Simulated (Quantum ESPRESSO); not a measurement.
# The band structure of MoSeS

A single layer of MoSeS with a hexagonal cell, 3.2 Å from its lowest to its highest nuclei; a = 3.252 Å in the plane. The bands below were computed with PBE and spin–orbit coupling in Quantum ESPRESSO (a plane-wave cutoff of 1415 eV). Dots are the computed points. Zero is the top of the valence band.

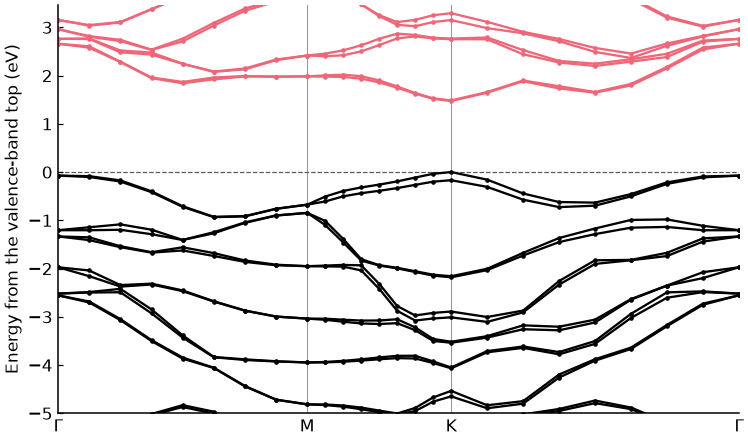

**Where on the path does the valence band peak?** At K.

**Where is the bottom of the conduction band?** At K.

**Is the gap on this path direct, and how large is it?** Direct, 1.47 eV.

Gaps from PBE tend to fall short of measured ones, often by a third or more.

Measured cost of this study's runs, whether or not they are used above (Quantum ESPRESSO's pw.x, PBE, spin-orbit, MoSeS, 3 atoms, cutoff 104 Ry), all on 4 MPI ranks of Arm Neoverse V1, shared host:

| run | k-mesh | wall time |
| --- | --- | --- |
| SCF | 12×12×1 | 3.9 min |
| bands at fixed density | – | 83 s |

Each time is that of one step. Some steps read the files of earlier runs, which need not all be listed here.

[This study's Quantum ESPRESSO runs used version 7.5.]
